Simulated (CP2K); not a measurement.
# N2H3 (hydrazinyl radical): UOPBE-D3(0)/SZV-GTH (core potential, ngrids 4)

What is the vertical ionisation energy of N2H3 (hydrazinyl radical) at UOPBE-D3(0)/SZV-GTH (core potential, ngrids 4)? 

Program for the calculation: CP2K 2026.2.

1 further run of the same task is left out (set aside as unsound or not needed). Runs told in other sessions of the task aren't counted.

**1. The structure to begin with**

N2H3: 5 atoms, total charge 0, spin state doublet. SMILES: `[NH]N`. Geometry: relaxed at PBE0-D4/def2-TZVP. This is one conformer, not always the lowest.

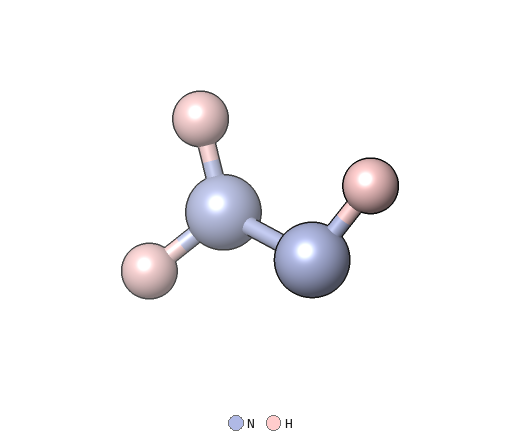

Viewed from a chosen angle; nitrogen light blue, hydrogen pink.

**2. Energy and forces at UOPBE-D3(0)/SZV-GTH (core potential, ngrids 4)**

The input, qs.inp:

```
&GLOBAL
  PROJECT_NAME qs
  RUN_TYPE ENERGY_FORCE
  PRINT_LEVEL MEDIUM
&END GLOBAL

&FORCE_EVAL
  METHOD Quickstep
  &DFT
    BASIS_SET_FILE_NAME GTH_BASIS_SETS
    POTENTIAL_FILE_NAME GTH_POTENTIALS
    CHARGE 0
    MULTIPLICITY 2
    SPIN_POLARIZED T
    &QS
      METHOD GAPW_XC
      EPS_DEFAULT 1.0E-10
    &END QS
    &MGRID
      CUTOFF 250
      REL_CUTOFF 40
      NGRIDS 4
    &END MGRID
    &POISSON
      PERIODIC NONE
      POISSON_SOLVER MULTIPOLE
    &END POISSON
    &SCF
      SCF_GUESS ATOMIC
      EPS_SCF 1.0E-06
      MAX_SCF 40
      &OT ON
        MINIMIZER DIIS
        PRECONDITIONER FULL_ALL
      &END OT
      &OUTER_SCF
        EPS_SCF 1.0E-06
        MAX_SCF 2
      &END OUTER_SCF
    &END SCF
    &XC
      &XC_FUNCTIONAL
        &GGA_X_OPTX
        &END GGA_X_OPTX
        &GGA_C_PBE
        &END GGA_C_PBE
      &END XC_FUNCTIONAL
      &VDW_POTENTIAL
        POTENTIAL_TYPE PAIR_POTENTIAL
        &PAIR_POTENTIAL
          TYPE DFTD3
          PARAMETER_FILE_NAME dftd3.dat
          REFERENCE_FUNCTIONAL OPBE
          R_CUTOFF 15
        &END PAIR_POTENTIAL
      &END VDW_POTENTIAL
    &END XC
    &PRINT
      &MOMENTS
        PERIODIC F
        REFERENCE COM
        MAX_MOMENT 1
      &END MOMENTS
      &MO_CUBES
        NLUMO 2
        NHOMO -1
        WRITE_CUBE F
      &END MO_CUBES
      &HIRSHFELD OFF
      &END HIRSHFELD
    &END PRINT
  &END DFT
  &SUBSYS
    &CELL
      ABC [angstrom] 8.8 8.9 8.5
      PERIODIC NONE
    &END CELL
    &COORD
      N      4.347955     3.636885     4.618420
      N      4.406895     4.690545     3.795930
      H      5.295395     3.503485     4.975650
      H      3.504605     5.047235     3.524350
      H      5.122915     5.396515     3.907550
    &END COORD
    &KIND N
      BASIS_SET SZV-GTH-q5
      POTENTIAL GTH-PBE-q5
    &END KIND
    &KIND H
      BASIS_SET SZV-GTH-q1
      POTENTIAL GTH-PBE-q1
    &END KIND
  &END SUBSYS
  &PRINT
    &FORCES ON
    &END FORCES
  &END PRINT
&END FORCE_EVAL
```

Command:

```console
$ OMP_NUM_THREADS=1 cp2k.psmp qs.inp > qs.out
```

The program printed:

```text
CP2K| version string:                                       CP2K version 2026.2
[...]
 GLOBAL| Method name                                                        CP2K
[...]
 GLOBAL| Run type                                                   ENERGY_FORCE
[...]
 DFT| Spin unrestricted (spin-polarized) Kohn-Sham calculation               UKS
 DFT| Multiplicity                                                             2
[...]
 DFT| Charge                                                                   0
[...]
 FUNCTIONAL| GGA_X_OPTX:
[...]
 FUNCTIONAL| GGA_C_PBE:
[...]
 QS| Method:                                                             GAPW_XC
[...]
 QS| Density cutoff [a.u.]:                                                125.0
[...]
 QS| Relative density cutoff [a.u.]:                                        20.0
[...]
                             - Atoms:                                          5
[...]
                             - Spherical basis functions:                     11
[...]
 Number of electrons:                                                          7
[...]
     1 OT DIIS     0.15E+00    0.6     0.14214692       -21.0617387486 -2.11E+01
[...]
    15 OT DIIS     0.15E+00    0.7     0.00000054       -21.4437785735 -6.36E-11
  *** SCF run converged in    15 steps ***
[...]
  Overlap energy of the core charge distribution:               0.00000027810698
  Self energy of the core charge distribution:                -53.93265955609896
  Core Hamiltonian energy:                                     15.60587294008979
  Hartree energy:                                              22.91535235456260
  Exchange-correlation energy:                                 -5.83906893845696
  Dispersion energy:                                           -0.00234914645470
[...]
  Dipole moment [Debye]
    X=  0.1267847E+01 Y=  0.2564174E+01 Z= -0.1730053E+00  Total=      2.8657208
[...]
 HOMO - LUMO gap [eV] :    3.647130
[...]
 ENERGY| Total FORCE_EVAL ( QS ) energy [hartree]            -21.443778573473271
 FORCES| Atomic forces [hartree/bohr]
 FORCES|   Atom     x               y               z               |f|
 FORCES|      1 -1.15212357E-01 -1.07279631E-01  4.84115357E-02   1.64701194E-01
 FORCES|      2  2.79498344E-02  1.01279552E-02 -5.74988207E-02   6.47293063E-02
 FORCES|      3  1.06134336E-01 -1.46913745E-02  3.91931458E-02   1.14089598E-01
 FORCES|      4 -9.53070794E-02  3.57810813E-02 -3.38499612E-02   1.07282548E-01
 FORCES|      5  7.64958041E-02  7.60787620E-02  3.97772637E-03   1.07960217E-01
 FORCES| Sum     6.05378716E-05  1.67932946E-05  2.33626018E-04
 FORCES| Total atomic force                                       2.41925536E-04
[...]
```

It took 14 s on 1 thread of Intel Xeon 6975P-C (Granite Rapids), shared host; peak memory 0.54 GiB.

**3. The singlet cation, same level**

The input, molecule.inp:

```
&GLOBAL
   PROJECT molecule
   RUN_TYPE ENERGY_FORCE
   PRINT_LEVEL MEDIUM
&END GLOBAL

&FORCE_EVAL
   METHOD Quickstep
   &DFT
      BASIS_SET_FILE_NAME GTH_BASIS_SETS
      POTENTIAL_FILE_NAME GTH_POTENTIALS
      CHARGE 1
      &QS
         METHOD GAPW_XC
         EPS_DEFAULT 1.0E-10
      &END QS
      &MGRID
         CUTOFF 250
         REL_CUTOFF 40
         NGRIDS 4
      &END MGRID
      &POISSON
         PERIODIC NONE
         POISSON_SOLVER MULTIPOLE
      &END POISSON
      &SCF
         SCF_GUESS ATOMIC
         EPS_SCF 5.0E-07
         MAX_SCF 40
         &OT
            MINIMIZER CG
            PRECONDITIONER FULL_ALL
         &END OT
         &OUTER_SCF
            EPS_SCF 5.0E-07
            MAX_SCF 10
         &END OUTER_SCF
      &END SCF
      &XC
         &XC_FUNCTIONAL
            &GGA_X_OPTX
            &END GGA_X_OPTX
            &GGA_C_PBE
            &END GGA_C_PBE
         &END XC_FUNCTIONAL
         &VDW_POTENTIAL
            POTENTIAL_TYPE PAIR_POTENTIAL
            &PAIR_POTENTIAL
               TYPE DFTD3
               PARAMETER_FILE_NAME dftd3.dat
               REFERENCE_FUNCTIONAL OPBE
               R_CUTOFF 15
            &END PAIR_POTENTIAL
         &END VDW_POTENTIAL
      &END XC
      &PRINT
         &MOMENTS
            PERIODIC F
            REFERENCE COM
            MAX_MOMENT 1
         &END MOMENTS
         &MO_CUBES
            NLUMO 1
            NHOMO -1
            WRITE_CUBE F
         &END MO_CUBES
         &HIRSHFELD OFF
         &END HIRSHFELD
      &END PRINT
   &END DFT
   &SUBSYS
      &CELL
         ABC 8.8 8.9 8.5
         PERIODIC NONE
      &END CELL
      &COORD
         N      4.347955     3.636885     4.618420
         N      4.406895     4.690545     3.795930
         H      5.295395     3.503485     4.975650
         H      3.504605     5.047235     3.524350
         H      5.122915     5.396515     3.907550
      &END COORD
      &KIND N
         BASIS_SET SZV-GTH-q5
         POTENTIAL GTH-PBE-q5
      &END KIND
      &KIND H
         BASIS_SET SZV-GTH-q1
         POTENTIAL GTH-PBE-q1
      &END KIND
   &END SUBSYS
   &PRINT
      &FORCES ON
      &END FORCES
   &END PRINT
&END FORCE_EVAL
```

Command:

```console
$ OMP_NUM_THREADS=1 cp2k.psmp molecule.inp > molecule.out
```

The program printed:

```text
CP2K| version string:                                       CP2K version 2026.2
[...]
 GLOBAL| Method name                                                        CP2K
[...]
 GLOBAL| Run type                                                   ENERGY_FORCE
[...]
 DFT| Spin restricted Kohn-Sham (RKS) calculation                            RKS
 DFT| Multiplicity                                                             1
[...]
 DFT| Charge                                                                   1
[...]
 FUNCTIONAL| GGA_X_OPTX:
[...]
 FUNCTIONAL| GGA_C_PBE:
[...]
 QS| Method:                                                             GAPW_XC
[...]
 QS| Density cutoff [a.u.]:                                                125.0
[...]
 QS| Relative density cutoff [a.u.]:                                        20.0
[...]
                             - Atoms:                                          5
[...]
                             - Spherical basis functions:                     11
[...]
 Number of electrons:                                                         12
[...]
     1 OT CG       0.15E+00    0.3     0.27519460       -20.6631241704 -2.07E+01
[...]
    14 OT CG       0.59E-01    0.3     0.00000027       -21.0507239117  1.20E-12
  *** SCF run converged in    14 steps ***
[...]
  Overlap energy of the core charge distribution:               0.00000027810698
  Self energy of the core charge distribution:                -53.93265955609896
  Core Hamiltonian energy:                                     14.30874529912018
  Hartree energy:                                              24.07102996361601
  Exchange-correlation energy:                                 -5.38098828323748
  Dispersion energy:                                           -0.00234914645470
[...]
  Dipole moment [Debye]
    X=  0.1808905E+01 Y=  0.2745403E+01 Z= -0.5773190E-01  Total=      3.2882682
[...]
 HOMO - LUMO gap [eV] :    1.973159
[...]
 ENERGY| Total FORCE_EVAL ( QS ) energy [hartree]            -21.050723911725822
 FORCES| Atomic forces [hartree/bohr]
 FORCES|   Atom     x               y               z               |f|
 FORCES|      1 -1.38365041E-01 -4.42610725E-02 -2.09299366E-02   1.46771896E-01
 FORCES|      2  2.01378018E-02 -6.15974580E-02  1.51014148E-02   6.65419464E-02
 FORCES|      3  1.40022052E-01 -2.49010749E-02  5.85433907E-02   1.53797163E-01
 FORCES|      4 -1.31805995E-01  3.93983893E-02 -5.20375097E-02   1.47081459E-01
 FORCES|      5  1.10086054E-01  9.13626714E-02 -4.15460649E-04   1.43060301E-01
 FORCES| Sum     7.48722699E-05  1.45531973E-06  2.61898600E-04
 FORCES| Total atomic force                                       2.72394661E-04
[...]
```

Run time: 9.6 s. Hardware: 1 thread of Intel Xeon 6975P-C (Granite Rapids), shared host; peak memory 0.45 GiB.

**4. Results**

Level: UOPBE-D3(0)/SZV-GTH (core potential, ngrids 4).

```
                                          quantity         value
                        doublet N2H3: total energy  -21.44378 Eh
                       doublet N2H3: dipole moment        2.87 D
  doublet N2H3: HOMO energy (highest over α and β)      -5.26 eV
   doublet N2H3: LUMO energy (lowest over α and β)      -3.09 eV
                   doublet N2H3: dispersion energy  -6.17 kJ/mol
                                doublet N2H3: ⟨S²⟩         0.751
            doublet N2H3: largest force on an atom    8.469 eV/Å
                      singlet cation: total energy  -21.05072 Eh
                       singlet cation: HOMO energy     -17.97 eV
                       singlet cation: LUMO energy     -16.00 eV
                     singlet cation: HOMO–LUMO gap       1.97 eV
                 singlet cation: dispersion energy  -6.17 kJ/mol
          singlet cation: largest force on an atom    7.909 eV/Å
vertical ionisation energy (to the singlet cation)     10.696 eV
```

Removing an electron at fixed nuclei costs 10.70 eV (247 kcal/mol). The largest force (doublet N2H3) is 8.47 eV/Å: too large for a shape near rest; a basis without polarisation functions on a geometry from another level can give that. Only the singlet of the ionised species was computed; a triplet could lie lower. In a minimal basis such a difference can be off by several eV, whatever the method.
